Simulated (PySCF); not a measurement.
## C$_{7}$H$_{7}$FO: excited-state calculation

- system: C$_{7}$H$_{7}$FO (3-fluoroanisole)
- method: TDDFT B97-D/6-31++G**, vertical, gas phase, core orbitals frozen in the response (PySCF 2.14.0)

Some settings of this run were made unusual or wrong on purpose. The geometry was changed on purpose from one at this level: GFN2-xTB, altered.

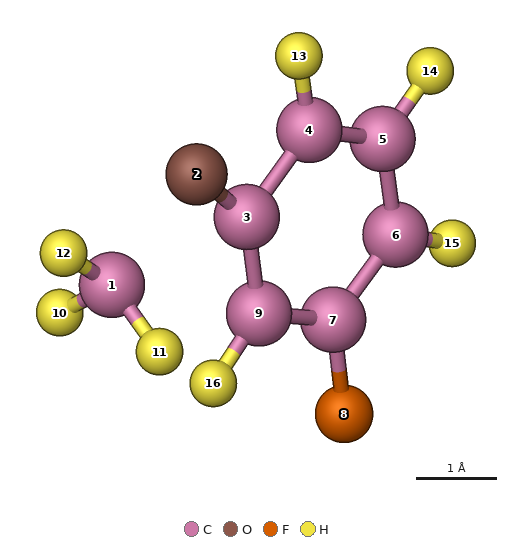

Fig. 1: The structure (ball-and-stick view, seen at a tilt; atoms are numbered from 1 in the order of the input). Sticks are drawn by distance; a stretched bond gets none, so the picture shows separate pieces.

What the run reported:

```csv
quantity,value
outcome,converged
total energy,−445.615511 hartree
HOMO,−4.93 eV
LUMO,−2.50 eV
dipole moment,2.96 D
mean polarisability,91.50 a.u.
lowest excitation,2.50 eV
hardware,"1 CPU thread, shared host"
wall time,92 s
peak memory,0.72 GiB
```

What went wrong:

Some settings of this run were drawn to be unusual or wrong. It converged; results that depend on the unusual settings are not reference values.

The input:
```
{"job": {"kind": "uv", "xc": "B97-D", "basis": "6-31++G**", "nstates": 25, "ntriplets": 0, "tda": false, "scf": {"max_cycle": 56}}, "charge": 0, "multiplicity": 1}
C      2.634006     0.430621     0.614212
O      1.471199    -0.972669     0.436268
C      0.421151    -0.381949     0.301532
C     -0.419006    -1.491745     0.174484
C     -1.775153    -1.327452    -0.010590
C     -2.333724    -0.059497    -0.074509
C     -1.489563     1.023507     0.054805
F     -2.005085     2.271288    -0.001243
C     -0.124474     0.895667     0.242385
H      2.639682     1.062816    -0.279299
H      2.394244     1.040653     1.490760
H      3.617695    -0.017473     0.744755
H      0.022965    -2.473696     0.226775
H     -2.409390    -2.194999    -0.107079
H     -3.390876     0.090901    -0.218679
H      0.470389     1.789136     0.336872
```

The first line tells a small driver script what to run in PySCF; the rest is the geometry in Å.

Run as:
```bash
OMP_NUM_THREADS=1 python <driver script> task.json out
```

What the program printed:
```
final grid: 138872 points
cycle   1  E = -445.4579644911  dE =  1.431e+00  |g| = 8.217e-01  |ddm| = 1.072e+01
cycle   2  E = -444.6802339724  dE =  7.777e-01  |g| = 1.928e+00  |ddm| = 1.369e+01
cycle   3  E = -445.5318685657  dE = -8.516e-01  |g| = 5.667e-01  |ddm| = 1.182e+01
cycle   4  E = -445.6128485293  dE = -8.098e-02  |g| = 1.010e-01  |ddm| = 2.394e+00
cycle   5  E = -445.6128500024  dE = -1.473e-06  |g| = 9.298e-02  |ddm| = 6.449e-01
cycle   6  E = -445.6153849459  dE = -2.535e-03  |g| = 2.125e-02  |ddm| = 5.543e-01
cycle   7  E = -445.6154979843  dE = -1.130e-04  |g| = 6.908e-03  |ddm| = 1.084e-01
cycle   8  E = -445.6155104583  dE = -1.247e-05  |g| = 1.529e-03  |ddm| = 3.756e-02
cycle   9  E = -445.6155108425  dE = -3.842e-07  |g| = 8.294e-04  |ddm| = 8.834e-03
cycle  10  E = -445.6155110298  dE = -1.872e-07  |g| = 2.014e-04  |ddm| = 4.105e-03
cycle  11  E = -445.6155110335  dE = -3.774e-09  |g| = 1.596e-04  |ddm| = 1.116e-03
cycle  12  E = -445.6155110394  dE = -5.838e-09  |g| = 1.758e-05  |ddm| = 3.319e-04
cycle  13  E = -445.6155110394  dE = -5.434e-11  |g| = 1.051e-05  |ddm| = 1.295e-04
converged SCF energy = -445.6155110394

Static polarisability (au): isotropic 91.497, principal 53.511 94.391 126.588

Singlet excitations
state   eV       nm        f      main configurations
  1   2.4971    496.5   0.00015   H->L 1.00
  2   3.5232    351.9   0.00000   H-1->L 1.00
  3   4.4361    279.5   0.00182   H->L+2 1.00
  4   4.7580    260.6   0.04056   H->L+1 0.82, H-1->L+3 0.10
  5   4.9517    250.4   0.00025   H->L+4 1.00
  6   5.2337    236.9   0.00005   H->L+5 1.00
  7   5.3890    230.1   0.00018   H-3->L 1.00
  8   5.4488    227.5   0.04731   H->L+3 0.48, H->L+6 0.36
  9   5.4965    225.6   0.04313   H->L+6 0.62, H->L+3 0.25
 10   5.5159    224.8   0.00046   H-1->L+2 1.00
 11   5.5668    222.7   0.01316   H->L+7 1.00
 12   5.6633    218.9   0.00020   H->L+8 1.00
 13   5.7462    215.8   0.09170   H-2->L 0.60, H-4->L 0.35
 14   6.0380    205.3   0.00964   H-1->L+4 1.00
 15   6.0901    203.6   0.00161   H->L+9 0.99
 16   6.2899    197.1   0.04244   H-1->L+3 0.31, H-1->L+6 0.21, H-1->L+1 0.21
 17   6.3156    196.3   0.00852   H-1->L+5 1.00
 18   6.3788    194.4   0.00095   H->L+10 0.99
 19   6.3856    194.2   0.39452   H-4->L 0.35, H-1->L+1 0.19, H-2->L 0.19
 20   6.6267    187.1   0.01816   H-1->L+6 0.53, H-5->L 0.32
 21   6.6352    186.9   0.17219   H->L+12 0.49, H-1->L+3 0.19
 22   6.6535    186.3   0.00029   H-1->L+7 0.99
 23   6.6879    185.4   0.00041   H->L+11 0.99
 24   6.7533    183.6   0.00105   H-1->L+8 0.99
 25   6.7628    183.3   0.16748   H-5->L 0.47, H-1->L+6 0.20, H-1->L+1 0.10
```

Hardware used: one thread of Arm Neoverse N1. The machine was shared with other jobs.
